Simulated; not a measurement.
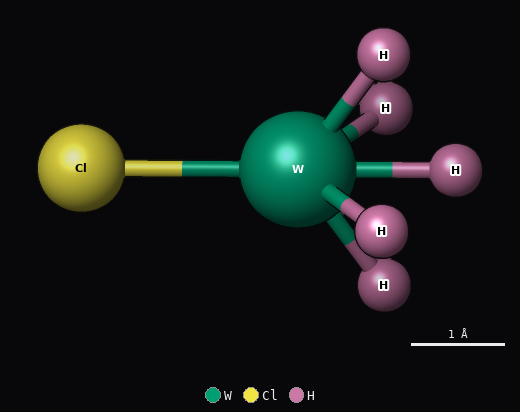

Figure 1. The starting structure (ball-and-stick view, seen at a tilt). Sticks mark near contacts. Bond lengths as drawn: Cl–W 2.34 Å and H–W 1.69 to 1.71 Å.

# Molecular dynamics, with input and output: WH5Cl (part 1 of 6)

- system: WH5Cl
- method: RKS PBE-D4/def2-SVP

It belongs to a series of runs on one base structure; here: dynamics from the start.

### Output
```
Engine: dft, x86_64-unknown-linux-gnu
Functional definition: PBE
  parameter kappa = 0.804
  parameter beta = 0.06672455060314922
  exchange = pbe_x(kappa = kappa, mu = beta*pi^2/3)
  correlation = pbe_c(beta = beta)
792 factors; their error is unknown
mean field evaluation 1: about -14417.4072 eV, gradient 2.9e1 eV
mean field evaluation 2: about -14413.4108 eV, gradient 5.1e1 eV
mean field evaluation 4: about -14419.6978 eV, gradient 3.2e0 eV
mean field evaluation 8: about -14419.6705 eV, gradient 2.3e-1 eV
mean field evaluation 16: about -14411.9193 eV, gradient 3.1e1 eV
mean field -14419.67059394 eV, -529.9131203234 hartree, gradient 5.3e-5 eV, S^2 0.000000; 3 other end points of the search recorded, 0 dependent functions left out
the calculation of the forces begins
reference -14419.67065028 eV, -529.9131223941 hartree; 18, 18 occupied and 57, 57 virtual orbitals, 792 factors
md step     0: t =     0.00 fs  T =   600.0 K  F+E_penalty+E_count = -14419.81140194 eV  E_kin = 0.542892 eV  (75 SCF iters)
these checks for a lower state are left out or cut short: starts, cluster_reference, orbital_swaps, neighbouring_geometries, increment
792 factors; their error is unknown
mean field evaluation 32: about -14419.6649 eV, gradient 2.2e-1 eV
mean field -14419.66508362 eV, -529.9129178231 hartree, gradient 8.8e-6 eV, S^2 0.000000; 0 other end points of the search recorded, 0 dependent functions left out
the calculation of the forces begins
reference -14419.66514007 eV, -529.9129198973 hartree; 18, 18 occupied and 57, 57 virtual orbitals, 792 factors
md step     1: t =     0.50 fs  T =   665.9 K  F+E_penalty+E_count = -14419.80617203 eV  E_kin = 0.602560 eV  (30 SCF iters, 11 dispersion substeps)
[... from here on the SCF iterations and repeated set-up lines of each step are left out, up to the last step ...]
md step     2: t =     1.00 fs  T =   780.2 K  F+E_penalty+E_count = -14419.78678711 eV  E_kin = 0.705948 eV  (30 SCF iters, 11 dispersion substeps)
md step     3: t =     1.50 fs  T =   733.9 K  F+E_penalty+E_count = -14419.75014520 eV  E_kin = 0.664049 eV  (30 SCF iters, 11 dispersion substeps)
md step     4: t =     2.00 fs  T =   625.7 K  F+E_penalty+E_count = -14419.70497623 eV  E_kin = 0.566109 eV  (30 SCF iters, 11 dispersion substeps)
md step     5: t =     2.50 fs  T =   619.5 K  F+E_penalty+E_count = -14419.66059230 eV  E_kin = 0.560509 eV  (30 SCF iters, 11 dispersion substeps)
md step     6: t =     3.00 fs  T =   633.9 K  F+E_penalty+E_count = -14419.61529781 eV  E_kin = 0.573545 eV  (30 SCF iters, 11 dispersion substeps)
md step     7: t =     3.50 fs  T =   653.8 K  F+E_penalty+E_count = -14419.57107141 eV  E_kin = 0.591614 eV  (30 SCF iters, 11 dispersion substeps)
md step     8: t =     4.00 fs  T =   642.2 K  F+E_penalty+E_count = -14419.54133774 eV  E_kin = 0.581062 eV  (31 SCF iters, 11 dispersion substeps)
md step     9: t =     4.50 fs  T =   645.4 K  F+E_penalty+E_count = -14419.53095706 eV  E_kin = 0.583928 eV  (31 SCF iters, 11 dispersion substeps)
md step    10: t =     5.00 fs  T =   653.7 K  F+E_penalty+E_count = -14419.53540303 eV  E_kin = 0.591457 eV  (31 SCF iters, 11 dispersion substeps)
md step    11: t =     5.50 fs  T =   593.5 K  F+E_penalty+E_count = -14419.54951513 eV  E_kin = 0.537031 eV  (31 SCF iters, 11 dispersion substeps)
md step    12: t =     6.00 fs  T =   735.7 K  F+E_penalty+E_count = -14419.56621586 eV  E_kin = 0.665710 eV  (31 SCF iters, 11 dispersion substeps)
md step    13: t =     6.50 fs  T =   675.6 K  F+E_penalty+E_count = -14419.57783068 eV  E_kin = 0.611283 eV  (31 SCF iters, 11 dispersion substeps)
md step    14: t =     7.00 fs  T =   692.9 K  F+E_penalty+E_count = -14419.58674104 eV  E_kin = 0.626936 eV  (31 SCF iters, 11 dispersion substeps)
md step    15: t =     7.50 fs  T =   617.4 K  F+E_penalty+E_count = -14419.59867416 eV  E_kin = 0.558645 eV  (31 SCF iters, 11 dispersion substeps)
md step    16: t =     8.00 fs  T =   672.8 K  F+E_penalty+E_count = -14419.60793614 eV  E_kin = 0.608747 eV  (31 SCF iters, 11 dispersion substeps)
md step    17: t =     8.50 fs  T =   645.6 K  F+E_penalty+E_count = -14419.61308176 eV  E_kin = 0.584139 eV  (31 SCF iters, 11 dispersion substeps)
md step    18: t =     9.00 fs  T =   555.0 K  F+E_penalty+E_count = -14419.61581353 eV  E_kin = 0.502133 eV  (31 SCF iters, 11 dispersion substeps)
md step    19: t =     9.50 fs  T =   750.0 K  F+E_penalty+E_count = -14419.61633052 eV  E_kin = 0.678633 eV  (31 SCF iters, 11 dispersion substeps)
md step    20: t =    10.00 fs  T =   645.7 K  F+E_penalty+E_count = -14419.61298516 eV  E_kin = 0.584225 eV  (31 SCF iters, 11 dispersion substeps)
md step    21: t =    10.50 fs  T =   586.3 K  F+E_penalty+E_count = -14419.61008223 eV  E_kin = 0.530502 eV  (31 SCF iters, 11 dispersion substeps)
md step    22: t =    11.00 fs  T =   657.3 K  F+E_penalty+E_count = -14419.61172436 eV  E_kin = 0.594782 eV  (31 SCF iters, 11 dispersion substeps)
md step    23: t =    11.50 fs  T =   709.7 K  F+E_penalty+E_count = -14419.61814298 eV  E_kin = 0.642150 eV  (31 SCF iters, 11 dispersion substeps)
md step    24: t =    12.00 fs  T =   773.7 K  F+E_penalty+E_count = -14419.62785616 eV  E_kin = 0.700059 eV  (31 SCF iters, 11 dispersion substeps)
md step    25: t =    12.50 fs  T =   692.8 K  F+E_penalty+E_count = -14419.63908343 eV  E_kin = 0.626871 eV  (31 SCF iters, 11 dispersion substeps)
md step    26: t =    13.00 fs  T =   597.9 K  F+E_penalty+E_count = -14419.65132914 eV  E_kin = 0.540993 eV  (31 SCF iters, 11 dispersion substeps)
md step    27: t =    13.50 fs  T =   619.9 K  F+E_penalty+E_count = -14419.66519708 eV  E_kin = 0.560931 eV  (31 SCF iters, 11 dispersion substeps)
md step    28: t =    14.00 fs  T =   568.3 K  F+E_penalty+E_count = -14419.68372154 eV  E_kin = 0.514219 eV  (31 SCF iters, 11 dispersion substeps)
md step    29: t =    14.50 fs  T =   592.6 K  F+E_penalty+E_count = -14419.70263258 eV  E_kin = 0.536178 eV  (31 SCF iters, 11 dispersion substeps)
md step    30: t =    15.00 fs  T =   623.1 K  F+E_penalty+E_count = -14419.71919616 eV  E_kin = 0.563807 eV  (31 SCF iters, 11 dispersion substeps)
md step    31: t =    15.50 fs  T =   657.3 K  F+E_penalty+E_count = -14419.73252804 eV  E_kin = 0.594754 eV  (31 SCF iters, 11 dispersion substeps)
md step    32: t =    16.00 fs  T =   643.7 K  F+E_penalty+E_count = -14419.73763884 eV  E_kin = 0.582453 eV  (31 SCF iters, 11 dispersion substeps)
md step    33: t =    16.50 fs  T =   643.3 K  F+E_penalty+E_count = -14419.73457972 eV  E_kin = 0.582047 eV  (31 SCF iters, 11 dispersion substeps)
md step    34: t =    17.00 fs  T =   725.2 K  F+E_penalty+E_count = -14419.72084256 eV  E_kin = 0.656186 eV  (31 SCF iters, 11 dispersion substeps)
md step    35: t =    17.50 fs  T =   713.2 K  F+E_penalty+E_count = -14419.69149849 eV  E_kin = 0.645295 eV  (31 SCF iters, 11 dispersion substeps)
md step    36: t =    18.00 fs  T =   637.8 K  F+E_penalty+E_count = -14419.65227452 eV  E_kin = 0.577076 eV  (31 SCF iters, 11 dispersion substeps)
md step    37: t =    18.50 fs  T =   592.6 K  F+E_penalty+E_count = -14419.61025520 eV  E_kin = 0.536190 eV  (32 SCF iters, 11 dispersion substeps)
md step    38: t =    19.00 fs  T =   552.0 K  F+E_penalty+E_count = -14419.56549791 eV  E_kin = 0.499487 eV  (31 SCF iters, 11 dispersion substeps)
md step    39: t =    19.50 fs  T =   536.3 K  F+E_penalty+E_count = -14419.52206401 eV  E_kin = 0.485281 eV  (31 SCF iters, 11 dispersion substeps)
md step    40: t =    20.00 fs  T =   623.2 K  F+E_penalty+E_count = -14419.48958972 eV  E_kin = 0.563840 eV  (31 SCF iters, 11 dispersion substeps)
md step    41: t =    20.50 fs  T =   618.5 K  F+E_penalty+E_count = -14419.47410597 eV  E_kin = 0.559611 eV  (31 SCF iters, 11 dispersion substeps)
md step    42: t =    21.00 fs  T =   487.1 K  F+E_penalty+E_count = -14419.47577329 eV  E_kin = 0.440769 eV  (32 SCF iters, 11 dispersion substeps)
md step    43: t =    21.50 fs  T =   546.3 K  F+E_penalty+E_count = -14419.49093211 eV  E_kin = 0.494347 eV  (32 SCF iters, 11 dispersion substeps)
md step    44: t =    22.00 fs  T =   609.0 K  F+E_penalty+E_count = -14419.51222157 eV  E_kin = 0.551038 eV  (32 SCF iters, 11 dispersion substeps)
md step    45: t =    22.50 fs  T =   620.9 K  F+E_penalty+E_count = -14419.53598428 eV  E_kin = 0.561777 eV  (32 SCF iters, 11 dispersion substeps)
md step    46: t =    23.00 fs  T =   688.8 K  F+E_penalty+E_count = -14419.56016360 eV  E_kin = 0.623218 eV  (31 SCF iters, 11 dispersion substeps)
md step    47: t =    23.50 fs  T =   599.9 K  F+E_penalty+E_count = -14419.57867021 eV  E_kin = 0.542808 eV  (43 SCF iters, 11 dispersion substeps)
md step    48: t =    24.00 fs  T =   670.0 K  F+E_penalty+E_count = -14419.59002967 eV  E_kin = 0.606265 eV  (31 SCF iters, 11 dispersion substeps)
md step    49: t =    24.50 fs  T =   716.5 K  F+E_penalty+E_count = -14419.58883216 eV  E_kin = 0.648266 eV  (30 SCF iters, 11 dispersion substeps)
md step    50: t =    25.00 fs  T =   676.8 K  F+E_penalty+E_count = -14419.57070275 eV  E_kin = 0.612354 eV  (30 SCF iters, 11 dispersion substeps)
md step    51: t =    25.50 fs  T =   653.2 K  F+E_penalty+E_count = -14419.54001329 eV  E_kin = 0.591025 eV  (30 SCF iters, 11 dispersion substeps)
md step    52: t =    26.00 fs  T =   517.6 K  F+E_penalty+E_count = -14419.50139248 eV  E_kin = 0.468296 eV  (30 SCF iters, 11 dispersion substeps)
md step    53: t =    26.50 fs  T =   458.1 K  F+E_penalty+E_count = -14419.46150052 eV  E_kin = 0.414518 eV  (30 SCF iters, 11 dispersion substeps)
md step    54: t =    27.00 fs  T =   476.3 K  F+E_penalty+E_count = -14419.42694015 eV  E_kin = 0.431003 eV  (30 SCF iters, 11 dispersion substeps)
md step    55: t =    27.50 fs  T =   478.8 K  F+E_penalty+E_count = -14419.40195837 eV  E_kin = 0.433268 eV  (32 SCF iters, 11 dispersion substeps)
md step    56: t =    28.00 fs  T =   459.4 K  F+E_penalty+E_count = -14419.39886634 eV  E_kin = 0.415671 eV  (31 SCF iters, 11 dispersion substeps)
md step    57: t =    28.50 fs  T =   665.8 K  F+E_penalty+E_count = -14419.42235153 eV  E_kin = 0.602409 eV  (32 SCF iters, 11 dispersion substeps)
md step    58: t =    29.00 fs  T =   699.0 K  F+E_penalty+E_count = -14419.46232102 eV  E_kin = 0.632462 eV  (30 SCF iters, 11 dispersion substeps)
md step    59: t =    29.50 fs  T =   727.4 K  F+E_penalty+E_count = -14419.51405079 eV  E_kin = 0.658143 eV  (30 SCF iters, 11 dispersion substeps)
md step    60: t =    30.00 fs  T =   780.0 K  F+E_penalty+E_count = -14419.57147661 eV  E_kin = 0.705798 eV  (30 SCF iters, 11 dispersion substeps)
md step    61: t =    30.50 fs  T =   793.3 K  F+E_penalty+E_count = -14419.63062730 eV  E_kin = 0.717804 eV  (30 SCF iters, 11 dispersion substeps)
md step    62: t =    31.00 fs  T =   947.0 K  F+E_penalty+E_count = -14419.68866472 eV  E_kin = 0.856878 eV  (30 SCF iters, 11 dispersion substeps)
md step    63: t =    31.50 fs  T =  1019.6 K  F+E_penalty+E_count = -14419.73431049 eV  E_kin = 0.922597 eV  (30 SCF iters, 13 dispersion substeps)
md step    64: t =    32.00 fs  T =   966.3 K  F+E_penalty+E_count = -14419.75846992 eV  E_kin = 0.874295 eV  (30 SCF iters, 13 dispersion substeps)
md step    65: t =    32.50 fs  T =   946.6 K  F+E_penalty+E_count = -14419.76369156 eV  E_kin = 0.856493 eV  (30 SCF iters, 15 dispersion substeps)
md step    66: t =    33.00 fs  T =   927.3 K  F+E_penalty+E_count = -14419.75718601 eV  E_kin = 0.839063 eV  (32 SCF iters, 15 dispersion substeps)
md step    67: t =    33.50 fs  T =   867.3 K  F+E_penalty+E_count = -14419.74743959 eV  E_kin = 0.784716 eV  (32 SCF iters, 15 dispersion substeps)
md step    68: t =    34.00 fs  T =   870.4 K  F+E_penalty+E_count = -14419.73764904 eV  E_kin = 0.787556 eV  (31 SCF iters, 15 dispersion substeps)
md step    69: t =    34.50 fs  T =   831.6 K  F+E_penalty+E_count = -14419.72410845 eV  E_kin = 0.752489 eV  (32 SCF iters, 15 dispersion substeps)
md step    70: t =    35.00 fs  T =   800.3 K  F+E_penalty+E_count = -14419.70688413 eV  E_kin = 0.724151 eV  (31 SCF iters, 15 dispersion substeps)
md step    71: t =    35.50 fs  T =   856.7 K  F+E_penalty+E_count = -14419.69345990 eV  E_kin = 0.775134 eV  (30 SCF iters, 15 dispersion substeps)
md step    72: t =    36.00 fs  T =   845.8 K  F+E_penalty+E_count = -14419.68426456 eV  E_kin = 0.765317 eV  (30 SCF iters, 15 dispersion substeps)
md step    73: t =    36.50 fs  T =   799.8 K  F+E_penalty+E_count = -14419.67094701 eV  E_kin = 0.723684 eV  (30 SCF iters, 15 dispersion substeps)
md step    74: t =    37.00 fs  T =   764.2 K  F+E_penalty+E_count = -14419.65231496 eV  E_kin = 0.691492 eV  (30 SCF iters, 15 dispersion substeps)
md step    75: t =    37.50 fs  T =   669.8 K  F+E_penalty+E_count = -14419.62955282 eV  E_kin = 0.606090 eV  (31 SCF iters, 15 dispersion substeps)
md step    76: t =    38.00 fs  T =   571.0 K  F+E_penalty+E_count = -14419.60330175 eV  E_kin = 0.516636 eV  (43 SCF iters, 15 dispersion substeps)
md step    77: t =    38.50 fs  T =   486.9 K  F+E_penalty+E_count = -14419.57724714 eV  E_kin = 0.440600 eV  (30 SCF iters, 15 dispersion substeps)
md step    78: t =    39.00 fs  T =   465.9 K  F+E_penalty+E_count = -14419.54959143 eV  E_kin = 0.421528 eV  (32 SCF iters, 15 dispersion substeps)
md step    79: t =    39.50 fs  T =   455.7 K  F+E_penalty+E_count = -14419.51262862 eV  E_kin = 0.412354 eV  (33 SCF iters, 15 dispersion substeps)
md step    80: t =    40.00 fs  T =   417.8 K  F+E_penalty+E_count = -14419.46940453 eV  E_kin = 0.377993 eV  (32 SCF iters, 15 dispersion substeps)
md step    81: t =    40.50 fs  T =   461.6 K  F+E_penalty+E_count = -14419.43205944 eV  E_kin = 0.417667 eV  (33 SCF iters, 15 dispersion substeps)
md step    82: t =    41.00 fs  T =   497.6 K  F+E_penalty+E_count = -14419.41065960 eV  E_kin = 0.450239 eV  (33 SCF iters, 15 dispersion substeps)
md step    83: t =    41.50 fs  T =   519.3 K  F+E_penalty+E_count = -14419.40856334 eV  E_kin = 0.469835 eV  (33 SCF iters, 15 dispersion substeps)
md step    84: t =    42.00 fs  T =   460.8 K  F+E_penalty+E_count = -14419.41828789 eV  E_kin = 0.416934 eV  (31 SCF iters, 15 dispersion substeps)
md step    85: t =    42.50 fs  T =   479.1 K  F+E_penalty+E_count = -14419.43769387 eV  E_kin = 0.433506 eV  (32 SCF iters, 15 dispersion substeps)
md step    86: t =    43.00 fs  T =   598.3 K  F+E_penalty+E_count = -14419.46793535 eV  E_kin = 0.541354 eV  (31 SCF iters, 15 dispersion substeps)
md step    87: t =    43.50 fs  T =   641.4 K  F+E_penalty+E_count = -14419.50325077 eV  E_kin = 0.580350 eV  (32 SCF iters, 15 dispersion substeps)
md step    88: t =    44.00 fs  T =   692.9 K  F+E_penalty+E_count = -14419.54050025 eV  E_kin = 0.626941 eV  (32 SCF iters, 15 dispersion substeps)
md step    89: t =    44.50 fs  T =   733.3 K  F+E_penalty+E_count = -14419.57989099 eV  E_kin = 0.663531 eV  (33 SCF iters, 15 dispersion substeps)
md step    90: t =    45.00 fs  T =   758.2 K  F+E_penalty+E_count = -14419.62507521 eV  E_kin = 0.686027 eV  (32 SCF iters, 15 dispersion substeps)
md step    91: t =    45.50 fs  T =   844.2 K  F+E_penalty+E_count = -14419.66584565 eV  E_kin = 0.763883 eV  (30 SCF iters, 15 dispersion substeps)
md step    92: t =    46.00 fs  T =   830.9 K  F+E_penalty+E_count = -14419.69224346 eV  E_kin = 0.751846 eV  (31 SCF iters, 15 dispersion substeps)
md step    93: t =    46.50 fs  T =   834.0 K  F+E_penalty+E_count = -14419.71047478 eV  E_kin = 0.754581 eV  (31 SCF iters, 15 dispersion substeps)
md step    94: t =    47.00 fs  T =   840.3 K  F+E_penalty+E_count = -14419.72282405 eV  E_kin = 0.760348 eV  (32 SCF iters, 15 dispersion substeps)
md step    95: t =    47.50 fs  T =   914.4 K  F+E_penalty+E_count = -14419.73209069 eV  E_kin = 0.827325 eV  (32 SCF iters, 15 dispersion substeps)
md step    96: t =    48.00 fs  T =   962.2 K  F+E_penalty+E_count = -14419.74265164 eV  E_kin = 0.870625 eV  (31 SCF iters, 15 dispersion substeps)
md step    97: t =    48.50 fs  T =   864.8 K  F+E_penalty+E_count = -14419.75010947 eV  E_kin = 0.782520 eV  (30 SCF iters, 13 dispersion substeps)
md step    98: t =    49.00 fs  T =   854.7 K  F+E_penalty+E_count = -14419.74950685 eV  E_kin = 0.773381 eV  (31 SCF iters, 13 dispersion substeps)
md step    99: t =    49.50 fs  T =   831.5 K  F+E_penalty+E_count = -14419.74060571 eV  E_kin = 0.752352 eV  (31 SCF iters, 13 dispersion substeps)
md step   100: t =    50.00 fs  T =   827.0 K  F+E_penalty+E_count = -14419.72388533 eV  E_kin = 0.748250 eV  (31 SCF iters, 13 dispersion substeps)
md step   101: t =    50.50 fs  T =   783.3 K  F+E_penalty+E_count = -14419.70094073 eV  E_kin = 0.708765 eV  (30 SCF iters, 13 dispersion substeps)
md step   102: t =    51.00 fs  T =   757.8 K  F+E_penalty+E_count = -14419.67529459 eV  E_kin = 0.685653 eV  (32 SCF iters, 13 dispersion substeps)
md step   103: t =    51.50 fs  T =   813.0 K  F+E_penalty+E_count = -14419.65138803 eV  E_kin = 0.735629 eV  (32 SCF iters, 13 dispersion substeps)
md step   104: t =    52.00 fs  T =   820.1 K  F+E_penalty+E_count = -14419.63552957 eV  E_kin = 0.742034 eV  (30 SCF iters, 13 dispersion substeps)
md step   105: t =    52.50 fs  T =   785.6 K  F+E_penalty+E_count = -14419.62982116 eV  E_kin = 0.710809 eV  (32 SCF iters, 13 dispersion substeps)
md step   106: t =    53.00 fs  T =   782.7 K  F+E_penalty+E_count = -14419.63041339 eV  E_kin = 0.708216 eV  (32 SCF iters, 13 dispersion substeps)
md step   107: t =    53.50 fs  T =   893.2 K  F+E_penalty+E_count = -14419.62718244 eV  E_kin = 0.808150 eV  (31 SCF iters, 13 dispersion substeps)
md step   108: t =    54.00 fs  T =   852.5 K  F+E_penalty+E_count = -14419.61416994 eV  E_kin = 0.771352 eV  (32 SCF iters, 13 dispersion substeps)
md step   109: t =    54.50 fs  T =   735.8 K  F+E_penalty+E_count = -14419.59637641 eV  E_kin = 0.665729 eV  (32 SCF iters, 13 dispersion substeps)
md step   110: t =    55.00 fs  T =   783.2 K  F+E_penalty+E_count = -14419.57438595 eV  E_kin = 0.708698 eV  (31 SCF iters, 13 dispersion substeps)
md step   111: t =    55.50 fs  T =   745.2 K  F+E_penalty+E_count = -14419.53448819 eV  E_kin = 0.674304 eV  (31 SCF iters, 13 dispersion substeps)
md step   112: t =    56.00 fs  T =   692.6 K  F+E_penalty+E_count = -14419.47430910 eV  E_kin = 0.626684 eV  (30 SCF iters, 13 dispersion substeps)
md step   113: t =    56.50 fs  T =   558.2 K  F+E_penalty+E_count = -14419.40456601 eV  E_kin = 0.505066 eV  (32 SCF iters, 13 dispersion substeps)
md step   114: t =    57.00 fs  T =   475.9 K  F+E_penalty+E_count = -14419.34161111 eV  E_kin = 0.430589 eV  (32 SCF iters, 13 dispersion substeps)
md step   115: t =    57.50 fs  T =   360.9 K  F+E_penalty+E_count = -14419.29693228 eV  E_kin = 0.326528 eV  (32 SCF iters, 13 dispersion substeps)
md step   116: t =    58.00 fs  T =   449.7 K  F+E_penalty+E_count = -14419.27772165 eV  E_kin = 0.406919 eV  (32 SCF iters, 13 dispersion substeps)
md step   117: t =    58.50 fs  T =   521.0 K  F+E_penalty+E_count = -14419.27899764 eV  E_kin = 0.471406 eV  (31 SCF iters, 13 dispersion substeps)
md step   118: t =    59.00 fs  T =   571.9 K  F+E_penalty+E_count = -14419.29464693 eV  E_kin = 0.517504 eV  (33 SCF iters, 13 dispersion substeps)
md step   119: t =    59.50 fs  T =   712.7 K  F+E_penalty+E_count = -14419.32559241 eV  E_kin = 0.644869 eV  (32 SCF iters, 13 dispersion substeps)
md step   120: t =    60.00 fs  T =   765.9 K  F+E_penalty+E_count = -14419.36350373 eV  E_kin = 0.693032 eV  (31 SCF iters, 13 dispersion substeps)
md step   121: t =    60.50 fs  T =   731.6 K  F+E_penalty+E_count = -14419.39472966 eV  E_kin = 0.661943 eV  (31 SCF iters, 13 dispersion substeps)
md step   122: t =    61.00 fs  T =   877.4 K  F+E_penalty+E_count = -14419.41407267 eV  E_kin = 0.793872 eV  (30 SCF iters, 13 dispersion substeps)
md step   123: t =    61.50 fs  T =   858.3 K  F+E_penalty+E_count = -14419.42631585 eV  E_kin = 0.776647 eV  (31 SCF iters, 13 dispersion substeps)
md step   124: t =    62.00 fs  T =   850.2 K  F+E_penalty+E_count = -14419.43889018 eV  E_kin = 0.769249 eV  (30 SCF iters, 13 dispersion substeps)
md step   125: t =    62.50 fs  T =  1006.3 K  F+E_penalty+E_count = -14419.45307612 eV  E_kin = 0.910479 eV  (32 SCF iters, 13 dispersion substeps)
md step   126: t =    63.00 fs  T =  1016.3 K  F+E_penalty+E_count = -14419.46529083 eV  E_kin = 0.919562 eV  (30 SCF iters, 13 dispersion substeps)
md step   127: t =    63.50 fs  T =   824.3 K  F+E_penalty+E_count = -14419.47604613 eV  E_kin = 0.745831 eV  (31 SCF iters, 15 dispersion substeps)
md step   128: t =    64.00 fs  T =   876.9 K  F+E_penalty+E_count = -14419.48477369 eV  E_kin = 0.793477 eV  (31 SCF iters, 15 dispersion substeps)
md step   129: t =    64.50 fs  T =   880.6 K  F+E_penalty+E_count = -14419.49163912 eV  E_kin = 0.796821 eV  (30 SCF iters, 15 dispersion substeps)
md step   130: t =    65.00 fs  T =   844.4 K  F+E_penalty+E_count = -14419.50373649 eV  E_kin = 0.763991 eV  (30 SCF iters, 15 dispersion substeps)
md step   131: t =    65.50 fs  T =   780.1 K  F+E_penalty+E_count = -14419.53077753 eV  E_kin = 0.705833 eV  (30 SCF iters, 15 dispersion substeps)
md step   132: t =    66.00 fs  T =   846.7 K  F+E_penalty+E_count = -14419.57286565 eV  E_kin = 0.766135 eV  (31 SCF iters, 15 dispersion substeps)
md step   133: t =    66.50 fs  T =   877.5 K  F+E_penalty+E_count = -14419.61720976 eV  E_kin = 0.793954 eV  (32 SCF iters, 15 dispersion substeps)
md step   134: t =    67.00 fs  T =   815.0 K  F+E_penalty+E_count = -14419.66038335 eV  E_kin = 0.737465 eV  (31 SCF iters, 15 dispersion substeps)
```

Cost: the PBE-D4/def2-SVP dynamics run behind this (7 atoms in its input) needed 5.8 min on one thread of Intel Xeon Platinum 8581C (Emerald Rapids), with a peak memory of 0.16 GiB. Launch command: `dft run input.yaml --threads 1 --pin off --max-ram 2048MiB --backend cpu --events-out ev --progress --plain --runs-dir out`. The host was shared, and the program was a development build.
